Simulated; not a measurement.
# Ionisation potential and electron affinity of HfS2 (1T monolayer)

Aim: where the band edges of HfS2 (1T monolayer) lie below the vacuum, level by level.

Calculated with an electronic-structure code; density functionals and G0W0, plane waves, PAW, Coulomb interaction cut off across the vacuum.

### 1. The structure

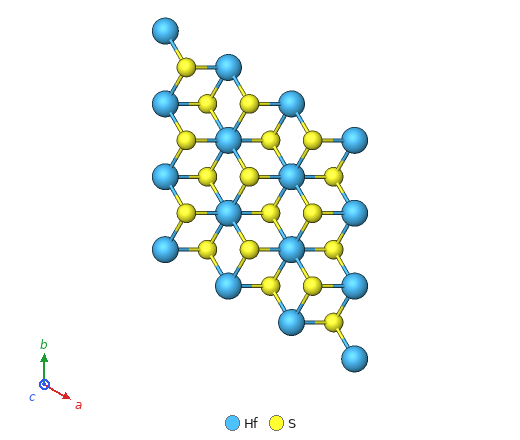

Start, viewed from above; hafnium blue, sulfur yellow. 3×3×1 cells are drawn. Some periodic images of atoms are drawn too.

The cell holds 3 atoms: 1 Hf and 2 S. Cell: a = 3.656 Å, b = 3.656 Å, c = 29.000 Å, α = 90.0°, β = 90.0°, γ = 120.0°. Vacuum lies along c.

Coordinates:

```cif
data_structure
_symmetry_space_group_name_H-M 'P 1'
_symmetry_Int_Tables_number 1
_cell_length_a 3.6556
_cell_length_b 3.6556
_cell_length_c 29.0000
_cell_angle_alpha 90.000
_cell_angle_beta 90.000
_cell_angle_gamma 120.000
_cell_volume 335.63
loop_
_atom_site_label
_atom_site_type_symbol
_atom_site_fract_x
_atom_site_fract_y
_atom_site_fract_z
_atom_site_occupancy
Hf1 Hf 0.00000 0.00000 0.50000 1
S2 S 0.33333 0.66667 0.54980 1
S3 S 0.66667 0.33333 0.45020 1
```

The structure was relaxed with PBE. The runs that relaxed it are not among those shown. Spin-orbit coupling is left out unless a step names it. The default PAW set here is soft_2. Its files were made with PBE. The Coulomb interaction is cut off across the vacuum.

### 2. PBE, 6×6×1 mesh

Levels along a band path, at the cheap level, show where the edges lie and whether the meshes to come will hold them.

This step: DFT, PBE, plane waves, PAW.

input.yaml

```yaml
crystal:
  lattice:
    - [3.6556486985, 0.0, 0.0]
    - [-1.8278243492, 3.1658846402, 0.0]
    - [0.0, 0.0, 29.0]
  atoms:
    - { symbol: Hf, position: [0.0, 0.0, 0.5] }
    - { symbol: S, position: [0.3333333333, 0.6666666667, 0.549798938] }
    - { symbol: S, position: [0.6666666667, 0.3333333333, 0.450201062] }
  periodic: [true, true, false]
kpoints:
  mp_grid: { grid: [6, 6, 1] }
  band_path:
    path:
      - [0, 0, 0]
      - [0.5, 0, 0]
      - [0.3333333333333, 0.3333333333333, 0]
      - [0, 0, 0]
    npoints: 10
hamiltonian:
  xc: pbe
scf:
  occupations: { method: fermi_dirac, width: 0.02 }
  n_extra_bands: 5
output:
  eigenvalues: true
  write_density: true
  write_potential: true
  elf: true
  volumetric_format: npy
```

Command:

```bash
$ dft run input.yaml --threads 3 --pin off --max-ram 92160MiB --backend cuda --events-out ev --progress --plain --runs-dir out --devices 1 --max-vram 13GiB  # rebuilt from the run's record
```

Numbers of over 12 decimals in the logs are rounded to 6 here.

The program printed:

```text
scf.n_extra_bands = 5 over 19 filled bands (N_el = 38.0): the run solves 24 bands
GPUs: using 1 of 1 available (devices: 1).
Engine: dft, x86_64-unknown-linux-gnu
Pseudopotentials: kind: paw
Pseudopotential: Hf, paw, valence charge 26, recommended cutoff 420 eV (normal), Hf.paw
Pseudopotential: S, paw, valence charge 6, recommended cutoff 420 eV (normal), S.paw
Functional definition: PBE
  parameter kappa = 0.804
  parameter beta = 0.066725
  exchange = pbe_x(kappa = kappa, mu = beta*pi^2/3)
  correlation = pbe_c(beta = beta)
device memory: the entry about to start is reckoned to put 3.7 GiB on a device that reports 46.8 GiB free (of which the cap on the GPU budget leaves the run 13.0 GiB)
GPU FFT provider: cuFFT
GPU libraries: cuBLAS 13.8.2, cuFFT 12.4.0, cuSOLVER 12.3.4
Crystal: 3 atoms, lattice volume = 335.627 Å³
Basis set: ecut = 420 eV, 6433 PW (Γ)
Bands: 24, of which v1, the nominal top of the filled ones, is band 19 counted from 1 (18 counted from 0)
Symmetry: 12 space group operations
Space group: P-3m1 (ITA 164), of the structure as read, at distance tolerance 6.9e-5 Å
k-points: 7 of 36
Non-local potential: Hf, projectors of the file, l = 0: 3, l = 1: 2, l = 2: 2, l = 3: 3
Non-local potential: S, projectors of the file, l = 0: 2, l = 1: 2, l = 2: 2
PAW form: soft (Blöchl's): semilocal exchange-correlation on the pseudo side does not see the compensation charge
PAW one-centre angular grid: Hf, 590 points (default); XC on 64 Gauss nodes
PAW one-centre angular grid: S, 110 points (default); XC on 64 Gauss nodes
Initial density: superposition of atomic densities (neutral atoms: chi_scale 0, normalization atom), corrected by the library's trained network
Initial wavefunctions: pseudopotential atomic-orbital guess
GPU buffer pool allocated for 125000 grid points (all kernels)
GPU transforms: local potential and band sums: pruned to the plane-wave sphere, on 25×25×200
Functional: x = pbe(κ = 0.804, μ = 0.219515), c = pbe(β = 0.066725)
SCF iter   1: F=—  HF=-17530.193507 eV  |F-HF|=—  |Δ(HF+E_count)|=         —  Δρ=6.76e-4  dr2=2.13e-3  ethr=1.77e-3  ⟨swp⟩=12.7  Hψ=1203  notcnv=0
preconditioner: auto → none  [insulator: Δε(μ)=1.303 eV  Ē_g=12.167 eV  σ=0.020 eV  W_gap=1.00  n_scr=16 (ndim 8)  ℏωp=11.1 eV  f_vac=0.779  D(μ)=0.00/eV (n_scr^D=0)  ε∞_Penn≈1.8]
SCF iter   2: F=—  HF=-17530.194829 eV  |F-HF|=—  |Δ(HF+E_count)|=   1.32e-3  Δρ=4.37e-4  dr2=1.26e-3  ethr=5.61e-6  ⟨swp⟩=4.1  Hψ=610  notcnv=0  defer=7
SCF iter   3: F=—  HF=-17530.194924 eV  |F-HF|=—  |Δ(HF+E_count)|=   9.48e-5  Δρ=2.42e-4  dr2=2.89e-4  ethr=3.30e-6  ⟨swp⟩=2.4  Hψ=241  notcnv=0  defer=7
SCF iter   4: F=—  HF=-17530.195187 eV  |F-HF|=—  |Δ(HF+E_count)|=   2.63e-4  Δρ=1.16e-4  dr2=3.30e-5  ethr=7.61e-7  ⟨swp⟩=3.1  Hψ=267  notcnv=0  defer=7
SCF iter   5: F=—  HF=-17530.195440 eV  |F-HF|=—  |Δ(HF+E_count)|=   2.53e-4  Δρ=3.28e-5  dr2=4.13e-6  ethr=8.69e-8  ⟨swp⟩=3.6  Hψ=361  notcnv=0  defer=7
SCF iter   6: F=—  HF=-17530.195466 eV  |F-HF|=—  |Δ(HF+E_count)|=   2.62e-5  Δρ=7.03e-6  dr2=9.32e-8  ethr=2.63e-10  ⟨swp⟩=11.3  Hψ=1030  notcnv=0
SCF iter   7: F=-17530.195467 eV  HF=-17530.195467 eV  |F-HF|=1.46e-8  |Δ(HF+E_count)|=   7.80e-7  Δρ=1.79e-6  dr2=1.07e-8  ethr=2.45e-10  ⟨swp⟩=6.1  Hψ=581  notcnv=0
SCF 1 converged in 7 iterations: F = -17530.195467 eV  dr2 = 1.07e-8
[...]
device memory: the entry about to start is reckoned to put 2.5 GiB on a device that reports 38.2 GiB free (of which the cap on the GPU budget leaves the run 13.0 GiB)
NSCF: frozen V_eff on 31 k-points, pencils in batches of 32, up to order 108
WARN: The output density's exchange-correlation potential varies sharply where the density is thin. Do not read a vacuum level from v_tot or v_xc, or from such a field of the output density. On a cell that repeats whose density bears no net charge and no dipole along the vacuum's axis use v_es (v_loc + v_h of the components); under efield.dipole_correction with no amplitude use v_es + v_field, which holds any externa [...]
SCF converged after 7 iterations
Free energy (F): -17530.195467 eV
Harris-Foulkes:  -17530.195467 eV  (|F-HF|=1.46e-8)
Internal energy: -17530.195467 eV  (E = F + TS)
E sigma→0 (E₀):  -17530.195467 eV
Fermi energy:    -5.756208 eV
--- Per-component energies (eV) ---
  E_band       = -791.778075
  E_kinetic    = 632.967536
  E_local      = -75877.926959  (includes V_loc(G=0)·N_el)
  E_nonlocal   = -1187.031123
  E_hartree    = 37332.277370
  E_xc         = -493.534217
  E_vxc        = -440.001982  (∫ρ·V_xc dr)
  E_paw        = -8127.168430  (= ΣΔE_a)
  E_vpaw       = 1415.670732  (= ΣTr[D̂ρ^β])
  E_aug_tail   = 0.000002  (compensation charges beyond the density's cutoff)
  E_ewald      = 30190.220354
  E_smearing   = -0.000000  (= −TS)
  E_closure    = -0.000000  (closes the sum)
  Σ components = -17530.195467   (vs F -17530.195467, Δ=0.00e0)
--- Band table (eV; the first three rows and the last of 7) ---
  k-point 0: bands = [... 15 lower, -9.0126, -7.2259, -6.4099, -6.4099, -4.3422, -4.3422, -3.5891, -1.0935, ... 1 higher]
  k-point 1: bands = [... 15 lower, -8.8665, -7.8826, -6.9796, -6.8451, -4.4572, -3.5880, -3.0743, -1.5264, ... 1 higher]
  k-point 2: bands = [... 15 lower, -8.8475, -8.7324, -7.4418, -7.2303, -4.9243, -2.7063, -2.4555, -0.7303, ... 1 higher]
  k-point 6: bands = [... 15 lower, -9.7717, -8.2092, -8.2092, -8.1413, -3.6401, -2.7858, -2.7858, -0.5124, ... 1 higher]
```

Elapsed: 7.8 s, on 1 × NVIDIA H100 80GB HBM3 (shared by 6 runs) with 3 threads of AMD EPYC 7R13 (Zen 3), shared host; peak memory 0.98 GiB.

This step gave:

| Quantity | Value |
| --- | --- |
| filled bands | 19 |
| gap | 1.316 eV |
| valence top at | Γ |
| conduction bottom at | M |
| least direct gap | 2.068 eV |
| cell height | 29.00 Å |
| thickness between outer atoms | 2.888 Å |
| ionisation potential (top face) | 6.410 eV |
| electron affinity (top face) | 5.094 eV |

The gap is indirect, with the least direct gap 0.75 eV higher.

The planar mean of the electrostatic potential energy by height above the sheet's middle:

| height above the sheet's middle (Å) | planar mean of the electrostatic potential energy (eV) |
| --- | --- |
| -6 | -3.6e-5 |
| -4 | -0.0125 |
| -2 | -6.51 |
| 0 | -16.1 |
| 2 | -6.51 |
| 4 | -0.0125 |
| 6 | -3.6e-5 |

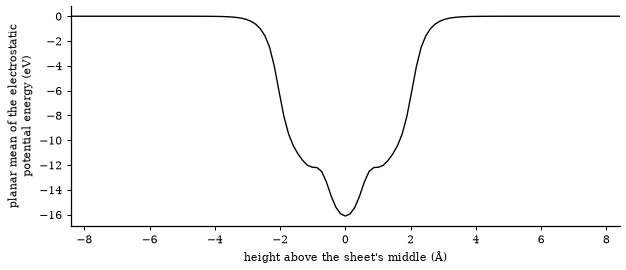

Planar mean of the electrostatic potential energy against height above the sheet's middle.

### 3. HSE06, 6×6×1 mesh

HSE06 mixes in a quarter of exact exchange at short range. Exchange couples all pairs of k points, which makes a full band path dear, so levels are read on the mesh and at chosen points.

This step: DFT, HSE06, plane waves, PAW.

input.yaml

```yaml
crystal:
  lattice:
    - [3.6556486985, 0.0, 0.0]
    - [-1.8278243492, 3.1658846402, 0.0]
    - [0.0, 0.0, 29.0]
  atoms:
    - { symbol: Hf, position: [0.0, 0.0, 0.5] }
    - { symbol: S, position: [0.3333333333, 0.6666666667, 0.549798938] }
    - { symbol: S, position: [0.6666666667, 0.3333333333, 0.450201062] }
  periodic: [true, true, false]
kpoints:
  mp_grid: { grid: [6, 6, 1] }
  band_path:
    path: [[0.0, 0.0, 0.0], [0.5, 0.0, 0.0], [0.3333333333, 0.3333333333, 0.0]]
    npoints: 1
hamiltonian:
  xc: hse06
scf:
  occupations: { method: fixed }
  n_extra_bands: 5
  convergence: { dr2_threshold: 1.0e-10 }
output:
  eigenvalues: true
```

The program printed:

```text
[...]
GPUs: using 1 of 1 available (devices: 1).
[...]
davidson cushion auto → on  (no smearing: the cushion is to keep the highest requested band from converging to the state above it; pin scf.eigensolver.cushion to override)
[...]
GPU FFT provider: cuFFT
GPU libraries: cuBLAS 13.8.2, cuFFT 12.4.0, cuSOLVER 12.3.4
Crystal: 3 atoms, lattice volume = 335.627 Å³
Basis set: ecut = 420 eV, 6433 PW (Γ)
Bands: 24, of which v1, the nominal top of the filled ones, is band 19 counted from 1 (18 counted from 0)
Symmetry: 12 space group operations
[...]
k-points: 7 of 36
[...]
GPU buffer pool allocated for 125000 grid points (all kernels)
[...]
SCF iter   1: F=—  HF=-17530.189226 eV  |F-HF|=—  |Δ(HF+E_count)|=         —  Δρ=9.05e-4  dr2=3.30e-3  ethr=1.77e-3  ⟨swp⟩=9.7  Hψ=788  notcnv=0
[...]
NSCF: frozen V_eff on 3 k-points
hybrid SCF converged: 2 outer / 15 inner (+3 warm-up), last move |dexx| = 1.90e-6 eV, tail = 8.67e-8 eV
Stability not checked: this state was not tested for a lower state beside it, because the functional holds exact exchange (a hybrid, or Hartree-Fock), whose exchange loop this test does not read (fock_operator; see scf.lower_state_search)
Free energy (F): -17531.880664 eV
Frozen-core exchange: fock
[...]
Internal energy: -17531.880664 eV  (E = F + TS)
E sigma→0 (E₀):  -17531.880664 eV
Fermi energy:    -7.065193 eV
[...]
--- Band table (eV; the first three rows and the last of 7) ---
  k-point 0: bands = [... 15 lower, -9.9384, -7.9416, -7.0652, -7.0652, -4.0302, -4.0302, -3.1886, -0.8265, ... 1 higher]
  k-point 1: bands = [... 15 lower, -9.7870, -8.6327, -7.6561, -7.5406, -4.1789, -3.2244, -2.6624, -1.1889, ... 1 higher]
  k-point 2: bands = [... 15 lower, -9.7362, -9.6425, -8.2089, -7.9704, -4.7014, -2.2251, -1.9731, -0.3472, ... 1 higher]
  k-point 6: bands = [... 15 lower, -10.7773, -9.0589, -9.0589, -9.0245, -3.2559, -2.3425, -2.3425, -0.0820, ... 1 higher]
  the weakly bound empty levels are not read free of the cell's end (exact_exchange)
```

The job ended after 27 s (1 × NVIDIA H100 80GB HBM3 (shared by 6 runs) with 3 threads; peak memory 1.5 GiB; 31 s of CPU time).

This step gave:

| Quantity | Value |
| --- | --- |
| gap | 2.165 eV |
| valence top at | Γ |
| conduction bottom at | M |
| least direct gap | 3.035 eV |
| cell height | 29.00 Å |
| thickness between outer atoms | 2.888 Å |
| ionisation potential (top face) | 7.065 eV |
| electron affinity (top face) | 4.900 eV |
| exact-exchange fraction | 0.25 |

The gap stands +0.85 eV against PBE.

### 4. PBE0, 6×6×1 mesh

PBE0 keeps its quarter of exact exchange at all distances, which suits crystals with ε∞ near 4 best.

This step: DFT, PBE0, plane waves, PAW.

input.yaml: that of step 3 with these lines changed.

```diff
@@ -16,3 +16,3 @@
 hamiltonian:
-  xc: hse06
+  xc: pbe0
 scf:
@@ -20,3 +20,2 @@
   n_extra_bands: 5
-  convergence: { dr2_threshold: 1.0e-10 }
 output:
```

The program printed:

```text
[...]
GPUs: using 1 of 1 available (devices: 1).
[...]
GPU FFT provider: cuFFT
GPU libraries: cuBLAS 13.8.2, cuFFT 12.4.0, cuSOLVER 12.3.4
Crystal: 3 atoms, lattice volume = 335.627 Å³
Basis set: ecut = 420 eV, 6433 PW (Γ)
Bands: 24, of which v1, the nominal top of the filled ones, is band 19 counted from 1 (18 counted from 0)
Symmetry: 12 space group operations
[...]
k-points: 7 of 36
[...]
k-point 0: bands = [... 15 lower, -10.3477, -8.3248, -7.4107, -7.4107, -3.6870, -3.6870, -2.8310, -0.5385, ... 1 higher]
  k-point 1: bands = [... 15 lower, -10.1928, -9.0157, -8.0158, -7.9142, -3.8342, -2.8635, -2.2950, -0.8405, ... 1 higher]
  k-point 2: bands = [... 15 lower, -10.1443, -10.0474, -8.5803, -8.3504, -4.3610, -1.8540, -1.6007, 0.0103, ... 1 higher]
  k-point 6: bands = [... 15 lower, -11.1974, -9.4555, -9.4555, -9.4225, -2.8984, -1.9681, -1.9681, 0.2894, ... 1 higher]
  the weakly bound empty levels are not read free of the cell's end (exact_exchange)
[key lines of the parts left out:]
Free energy (F): -17529.957132 eV
Fermi energy:    -7.410712 eV
```

The job ended after 21 s (1 × NVIDIA H100 80GB HBM3 (shared by 6 runs) with 3 threads; peak memory 1.5 GiB; 28 s of CPU time).

This step gave:

| Property | Result |
| --- | --- |
| gap | 2.849 eV |
| valence top at | Γ |
| conduction bottom at | M |
| least direct gap | 3.724 eV |
| ionisation potential (top face) | 7.411 eV |
| electron affinity (top face) | 4.561 eV |

The gap stands +1.53 eV against PBE.

### 5. G0W0@PBE, 163 bands, 6×6×1 mesh

G0W0 replaces the xc potential by the self-energy, built once from these orbitals. Only a window of levels is corrected, while the sums run over the empty bands that the input names.

This step: G0W0 on PBE, plane waves, PAW.

input.yaml: that of step 4 with these lines changed.

```diff
@@ -12,11 +12,11 @@
   mp_grid: { grid: [6, 6, 1] }
-  band_path:
-    path: [[0.0, 0.0, 0.0], [0.5, 0.0, 0.0], [0.3333333333, 0.3333333333, 0.0]]
-    npoints: 1
 hamiltonian:
-  xc: pbe0
+  xc: pbe
 scf:
   occupations: { method: fixed }
-  n_extra_bands: 5
-output:
-  eigenvalues: true
+gw:
+  n_empty_bands: 144
+  ecut_chi: 33.0
+  qp_bands: [v2, c2]
+  qp_kpoints: band_edges
+  screening: { model: contour_deformation }
```

The program printed:

```text
GPUs: using 1 of 1 available (devices: 1).
[...]
GPU FFT provider: cuFFT
GPU libraries: cuBLAS 13.8.2, cuFFT 12.4.0, cuSOLVER 12.3.4
Crystal: 3 atoms, lattice volume = 335.627 Å³
Basis set: ecut = 420 eV, 6433 PW (Γ)
Bands: 23, of which v1, the nominal top of the filled ones, is band 19 counted from 1 (18 counted from 0)
Symmetry: 12 space group operations
[...]
k-points: 7 of 36
[...]
1    21     -3.5875   -11.1632    -4.2045   -16.4701  0.7275    -2.4296    -2.4852  root
[...]
6    18     -8.2088   -18.3240     2.9053   -15.1210  0.6902    -8.5106    -8.5064  root
     6    19     -8.1409   -18.0895     2.9906   -14.6820  0.7099    -8.5657    -8.5577  root
     6    20     -3.6396   -10.2412    -4.4547   -15.7625  0.7341    -2.5206    -2.5730  root
     6    21     -2.7853   -10.9791    -4.5238   -16.6104  0.7109    -1.6233    -1.6778  root
[key lines of the parts left out:]
SCF converged after 6 iterations
Free energy (F): -17530.195467 eV
Fermi energy:    -6.409423 eV
```

Wall time 16 s (1 × NVIDIA H100 80GB HBM3 (shared by 6 runs) with 3 threads); peak memory 1.3 GiB.

This step gave:

| Item | Value |
| --- | --- |
| bands summed | 163 |
| plane waves in the screening matrix | 153 |
| G0W0 gap on the mesh | 2.431 eV |
| k of the valence top | 0, 0, 0 |
| k of the conduction bottom | 0, -0.5, 0 |
| starting gap on the mesh | 1.315 eV |
| least direct G0W0 gap on the computed points | 3.321 eV |

The gap on the mesh goes from 1.32 eV to 2.43 eV, a correction of +1.12 eV. Between the two edge states, bare exchange in place of the xc potential would open the gap by 6.66 eV, and correlation takes back 5.54 eV.

### 6. G0W0@PBE, 427 bands, 6×6×1 mesh

Bands and screening cutoff are moved together, since each hides the error of the other.

input.yaml: that of step 5 with these lines changed.

```diff
@@ -17,4 +17,4 @@
 gw:
-  n_empty_bands: 144
-  ecut_chi: 33.0
+  n_empty_bands: 408
+  ecut_chi: 66.0
   qp_bands: [v2, c2]
```

The program printed:

```text
GPUs: using 1 of 1 available (devices: 1).
[...]
GPU FFT provider: cuFFT
GPU libraries: cuBLAS 13.8.2, cuFFT 12.4.0, cuSOLVER 12.3.4
Crystal: 3 atoms, lattice volume = 335.627 Å³
Basis set: ecut = 420 eV, 6433 PW (Γ)
Bands: 23, of which v1, the nominal top of the filled ones, is band 19 counted from 1 (18 counted from 0)
Symmetry: 12 space group operations
[...]
k-points: 7 of 36
[...]
1    21     -3.5875   -11.1632    -4.5160   -16.4701  0.7193    -2.7709    -2.7966  root
[...]
6    18     -8.2088   -18.3240     2.6635   -15.1210  0.6805    -8.7620    -8.7483  root
     6    19     -8.1409   -18.0895     2.7530   -14.6820  0.7018    -8.8154    -8.7954  root
     6    20     -3.6396   -10.2412    -4.7460   -15.7625  0.7269    -2.8403    -2.8643  root
     6    21     -2.7853   -10.9791    -4.8316   -16.6104  0.7034    -1.9609    -1.9856  root
[key lines of the parts left out:]
SCF converged after 6 iterations
Free energy (F): -17530.195467 eV
Fermi energy:    -6.409423 eV
```

Run time: 42 s. Hardware: 1 × NVIDIA H100 80GB HBM3 (shared by 6 runs) with 3 threads; peak memory 1.8 GiB; 61 s of CPU time.

Numbers from this step:

- bands summed: 427
- plane waves in the screening matrix: 429
- G0W0 gap on the mesh: 2.484 eV
- k of the valence top: 0, 0, 0
- k of the conduction bottom: 0, -0.5, 0
- starting gap on the mesh: 1.315 eV
- least direct G0W0 gap on the computed points: 3.342 eV

Against the run with 6×6×1 mesh, 144 empty bands, screening to 33 eV, the gap moves by +0.05 eV.

(Continued in part 2 of 2.)

[Paths, hosts, dates, memory and timing lines, banners, echoed tables and standing remarks are left out of the program output.]

[Logs are printed without paths, hosts, clocks, repeated set-up lines and the standing remarks that a program may print on its own settings, such as how far it seeks lower states.]

[Runs of the session that timed out or met a known fault of the program may be left out.]

[Cells called generated may have been cut or substituted from an entry of the Crystallography Open Database or the Materials Project.]

[Hosts, paths, dates, database ids (printed as entryN), source tags and the programs' standing remarks are cut or masked in the printed files.]
